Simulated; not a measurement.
**TaSi (rocksalt type): a single-point run**

The task is a single-point run on TaSi (rocksalt type). The structure is shown as the input types it.

Method: DFT, PBE, norm-conserving pseudopotentials, the program's default files, scalar-relativistic.

### Step 1. Starting point

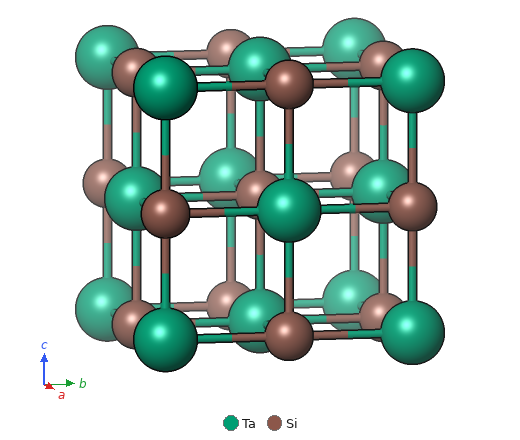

The starting structure, seen slightly off an axis (tantalum teal, silicon brown). Atoms on the faces are drawn again on the opposite ones. The cell drawn here is the conventional one.

Structure file:

```xyz
2
Lattice="0.0000 2.5749 2.5749 2.5749 0.0000 2.5749 2.5749 2.5749 0.0000" Properties=species:S:1:pos:R:3 pbc="T T T"
Ta    0.0000    0.0000    0.0000
Si    2.5749    2.5749    2.5749
```

### Step 2. The calculation

Input file input.yaml:

```yaml
crystal:
  lattice:
    - [0.0, 2.5749161077, 2.5749161077]
    - [2.5749161077, 0.0, 2.5749161077]
    - [2.5749161077, 2.5749161077, 0.0]
  atoms:
    - { symbol: Ta, position: [0.0, 0.0, 0.0] }
    - { symbol: Si, position: [0.5, 0.5, 0.5] }
kpoints:
  mp_grid: { grid: [14, 14, 14] }
scf:
  occupations: { method: fermi_dirac, width: 0.05 }
  mixing: { algorithm: broyden, beta: 0.95, ndim: 1, preconditioner: none }
  max_iter: 60
hamiltonian:
  xc: pbe
  pseudopotentials: { kind: nc }
output:
  forces: true
  stress: true
  eigenvalues: true
```

Run with:

```bash
> dft run input.yaml --threads 1 --pin off --max-ram 2048MiB --backend cpu --events-out ev --progress --plain --runs-dir out
```

Output:

```text
Engine: dft
Pseudopotentials: kind: nc
Pseudopotential: Ta, nc, valence charge 27, recommended cutoff 1000 eV (normal), Ta.nc.paw
Pseudopotential: Si, nc, valence charge 4, recommended cutoff 489.804952 eV (normal), Si.nc.paw
Functional definition: PBE
  parameter kappa = 0.804
  parameter beta = 0.06672455060314922
  exchange = pbe_x(kappa = kappa, mu = beta*pi^2/3)
  correlation = pbe_c(beta = beta)
Crystal: 2 atoms, lattice volume = 34.144 Å³
Basis set: ecut = 1000 eV, 2445 PW (Γ), exchange–correlation on 80×80×80 points (8 copies of the dense FFT grid, shifted against one another)
Bands: 20, of which v1, the nominal top of the filled ones, is band 16 counted from 1 (15 counted from 0)
Symmetry: 48 space group operations
Space group: Fm-3m (ITA 225), of the structure as read, at distance tolerance 3.2e-5 Å
k-points: 104 of 2744
Non-local potential: Ta, projectors of the file, l = 0: 2, l = 1: 2, l = 2: 2, l = 3: 2
Non-local potential: Si, projectors of the file, l = 0: 2, l = 1: 2, l = 2: 2
Initial density: superposition of atomic densities (chi_scale 0.1, normalization cell, long waves kept (reshape's long-wave potential 0.00 eV rms))
Initial wavefunctions: pseudopotential atomic-orbital guess
Functional: x = pbe(κ = 0.804, μ = 0.2195149727645171), c = pbe(β = 0.06672455060314922)
SCF iter   1: F=—  HF=-8182.383706 eV  |F-HF|=—  |Δ(HF+E_count)|=         —  Δρ=4.15e-2  dr2=7.85e-1  ethr=3.10e-3  ⟨swp⟩=6.0  Hψ=10498  notcnv=0
SCF iter   2: F=—  HF=-8182.804762 eV  |F-HF|=—  |Δ(HF+E_count)|=   4.21e-1  Δρ=6.14e-2  dr2=2.17e0  ethr=2.53e-3  ⟨swp⟩=3.0  Hψ=5536  notcnv=0  defer=7  κ⁻¹=1.0e0(r=1)
SCF iter   3: F=—  HF=-8182.196827 eV  |F-HF|=—  |Δ(HF+E_count)|=   6.08e-1  Δρ=5.17e-3  dr2=1.46e-2  ethr=2.53e-3  ⟨swp⟩=3.1  Hψ=4663  notcnv=0  defer=3  κ⁻¹=1.0e0(r=1)
SCF iter   4: F=—  HF=-8182.191459 eV  |F-HF|=—  |Δ(HF+E_count)|=   5.37e-3  Δρ=6.63e-4  dr2=2.49e-4  ethr=4.71e-5  ⟨swp⟩=2.2  Hψ=4735  notcnv=0  defer=3  κ⁻¹=1.0e0(r=1)
SCF iter   5: F=—  HF=-8182.191387 eV  |F-HF|=—  |Δ(HF+E_count)|=   7.21e-5  Δρ=1.35e-4  dr2=4.79e-6  ethr=8.04e-7  ⟨swp⟩=2.0  Hψ=2661  notcnv=0  defer=3  κ⁻¹=1.0e0(r=1)
SCF iter   6: F=—  HF=-8182.191385 eV  |F-HF|=—  |Δ(HF+E_count)|=   2.38e-6  Δρ=6.28e-5  dr2=8.31e-7  ethr=1.54e-8  ⟨swp⟩=2.0  Hψ=3687  notcnv=0  defer=3  κ⁻¹=1.0e0(r=1)
SCF iter   7: F=—  HF=-8182.191385 eV  |F-HF|=—  |Δ(HF+E_count)|=   2.57e-7  Δρ=6.23e-5  dr2=1.92e-6  ethr=2.68e-9  ⟨swp⟩=2.4  Hψ=3953  notcnv=0  defer=3  κ⁻¹=1.0e0(r=1)
SCF iter   8: F=-8182.191385 eV  HF=-8182.191385 eV  |F-HF|=6.46e-8  |Δ(HF+E_count)|=   5.68e-7  Δρ=1.54e-5  dr2=8.71e-8  ethr=3.23e-10  ⟨swp⟩=4.0  Hψ=9622  notcnv=0
SCF 1 converged in 8 iterations: F = -8182.191385 eV  dr2 = 8.71e-8
SCF converged after 8 iterations
Stability not checked: this state was not tested for a lower state beside it, because the mixer in use, unlike msr1, does not test its closes by its own steps (another_mixer; see scf.mixing.algorithm and scf.lower_state_search)
Free energy (F): -8182.191385 eV
Harris-Foulkes:  -8182.191385 eV  (|F-HF|=6.46e-8)
Internal energy: -8182.182923 eV  (E = F + TS)
E sigma→0 (E₀):  -8182.187154 eV
Entropy (-TS):   -0.008461 eV (-4.231 meV/atom)
Fermi energy:    18.786256 eV
--- Per-component energies (eV) ---
  E_band       = -86.430432
  E_kinetic    = 3598.718917
  E_local      = -6038.936092  (includes V_loc(G=0)·N_el)
  E_nonlocal   = -1635.339200
  E_hartree    = 2380.350829
  E_xc         = -1382.479901
  E_vxc        = -771.564520  (∫ρ·V_xc dr)
  E_ewald      = -5104.497477
  E_smearing   = -0.008461  (= −TS)
  E_closure    = -0.000000  (closes the sum)
  Σ components = -8182.191385   (vs F -8182.191385, Δ=0.00e0)
--- Forces (eV/Å), atoms counted from 1 ---
  atom   1  Ta    -0.00000000    -0.00000000    -0.00000000
  atom   2  Si    -0.00000000    -0.00000000     0.00000000
  max |Σ_I F_I| component: 3.94e-30 eV/Å
--- Stress (GPa, compression-positive) ---
       -0.146364       0.000000       0.000000
        0.000000      -0.146364       0.000000
        0.000000      -0.000000      -0.146364
  P = ⅓ Tr σ = -0.1464 GPa (-1.464 kbar)
--- Band table (eV; the first three rows and the last of 104) ---
  k-point 0: bands = ["-49.6572", "-16.0988", "-16.0988", "-16.0988", "-1.5162", "-1.4799", "-1.4799", "-1.4799", "-1.4740", "-1.4740", "-1.4740", "7.3233", "17.5831", "17.5831", "17.5831", "18.2384", "18.2384", "21.1059", "21.1059", "21.1059"]
  k-point 1: bands = ["-49.6570", "-16.1066", "-16.0998", "-16.0998", "-1.5159", "-1.4804", "-1.4804", "-1.4799", "-1.4741", "-1.4736", "-1.4736", "7.4273", "17.3672", "17.5810", "17.5810", "18.0520", "18.0520", "20.9860", "21.5055", "21.5055"]
  k-point 2: bands = ["-49.6562", "-16.1285", "-16.1027", "-16.1027", "-1.5152", "-1.4816", "-1.4816", "-1.4799", "-1.4743", "-1.4727", "-1.4727", "7.7346", "16.7714", "17.2224", "17.2224", "18.1075", "18.1075", "20.7410", "22.4302", "22.4302"]
  k-point 103: bands = ["-49.6500", "-16.2065", "-16.1880", "-16.1583", "-1.5091", "-1.4881", "-1.4876", "-1.4867", "-1.4690", "-1.4682", "-1.4681", "10.7440", "14.9123", "15.0210", "15.2916", "20.0310", "20.1517", "20.7893", "21.2886", "22.8760"]
```

It took 14 s on 1 thread of Arm Neoverse V1, shared host; peak memory 0.39 GiB.

### Step 3. Checking the result

This run ends as converged. Convergence says nothing about whether the input makes sense.

In the input, scf.mixing.algorithm is broyden; scf.mixing.beta is 0.95; scf.mixing.ndim is 1; scf.mixing.preconditioner is none. The risk: mixing too aggressive. Here it converged all the same; such a setting changes the road, not the converged state. Several mixing settings were changed at once, so this run can't tell how much each is to blame.

Run again and compare: delete scf.mixing.algorithm, scf.mixing.beta, scf.mixing.ndim and scf.mixing.preconditioner (the default then holds).

### Step 4. A check with that setting changed

Besides the cure, the input differs in scf.max_iter.

Edit input.yaml of step 2 so:

```diff
@@ -12,4 +12,2 @@
   occupations: { method: fermi_dirac, width: 0.05 }
-  mixing: { algorithm: broyden, beta: 0.95, ndim: 1, preconditioner: none }
-  max_iter: 60
 hamiltonian:
```

Run with:

```bash
> dft run input.yaml --threads 1 --pin off --max-ram 2048MiB --backend cpu --events-out ev --progress --plain --runs-dir out
```

From the output:

```text
[...]
Basis set: ecut = 1000 eV, 2445 PW (Γ), exchange–correlation on 80×80×80 points (8 copies of the dense FFT grid, shifted against one another)
[...]
k-points: 104 of 2744
[...]
SCF iter   1: F=—  HF=-8182.383703 eV  |F-HF|=—  |Δ(HF+E_count)|=         —  Δρ=4.15e-2  dr2=7.85e-1  ethr=3.10e-3  ⟨swp⟩=6.0  Hψ=10498  notcnv=0
preconditioner: auto → Kerker (q_TF=auto, 2.685 Å⁻¹)  [metal: Δε(μ)=0.017 eV  Ē_g=16.492 eV  σ=0.050 eV  W_gap=0.08  n_scr=14 (ndim 8)  ℏωp=30.5 eV  f_vac=0.000  D(μ)=0.95/eV (n_scr^D=8)]
SCF iter   2: F=—  HF=-8182.227743 eV  |F-HF|=—  |Δ(HF+E_count)|=   1.56e-1  Δρ=2.30e-2  dr2=1.95e-1  ethr=2.53e-3  ⟨swp⟩=2.0  Hψ=3324  notcnv=0  defer=6
[...]
SCF iter   6: F=—  HF=-8182.191385 eV  |F-HF|=—  |Δ(HF+E_count)|=   3.97e-7  Δρ=2.52e-5  dr2=2.32e-7  ethr=8.33e-9  ⟨swp⟩=2.4  Hψ=3714  notcnv=0  defer=6
SCF iter   7: F=-8182.191385 eV  HF=-8182.191385 eV  |F-HF|=1.79e-9  |Δ(HF+E_count)|=   7.82e-9  Δρ=4.73e-6  dr2=5.91e-9  ethr=3.23e-10  ⟨swp⟩=5.2  Hψ=8623  notcnv=0
[...]
SCF converged after 7 iterations
Free energy (F): -8182.191385 eV
[...]
E sigma→0 (E₀):  -8182.187155 eV
[...]
Fermi energy:    18.786290 eV
[...]
  P = ⅓ Tr σ = -0.1459 GPa (-1.459 kbar)
[...]
```

Wall time 12 s (1 thread of Arm Neoverse V1, shared host); peak memory 0.39 GiB.

```csv
run,ending,energy change,pressure (GPa),gap (eV),force (eV/Å),cycles,time
first try,converged,0.0 meV/atom,-0.1,0.00,0.00,8,14 s
second try,converged,0,-0.1,0.00,0.00,7,12 s
```

### Step 5. Results

| quantity | value |
| --- | --- |
| first try | converged, 8 SCF cycles |
| setting under test | mixing.algorithm broyden, mixing.beta 0.95, mixing.ndim 1, preconditioner none |
| second try | converged, 7 SCF cycles |
| energy (zero set by the potentials) | -8182.1914 eV |
| pressure | -0.15 GPa |
| gap on the mesh | none (metal on this mesh) |
| largest force | 0.000 eV/Å |

Both runs end at the same energy: the doubtful setting did not spoil the result here.
